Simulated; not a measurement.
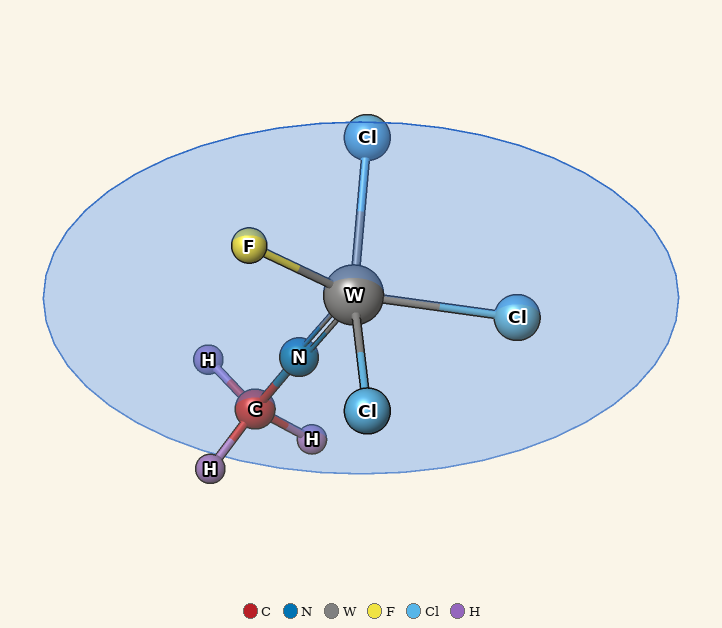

All proper rotation axes (lines) and mirror planes (discs) of the structure are drawn in. Atoms fade into the background with distance from the viewer. The species is neutral and a spin singlet. The computed structure is the end point of a PBE0-D4/def2-TZVP optimisation.

Question: Name the symmetry elements and the point group.

Answer: It has 1 mirror plane. Point group Cs. The group has 2 operations. The geometry is achiral, and symmetry allows a dipole moment.

Cost: the PBE0-D4/def2-TZVP relaxation behind this took 77 s (wall time) on one NVIDIA H100 GPU, with 2 threads of AMD EPYC 7R13. Shared host and GPU; development build.
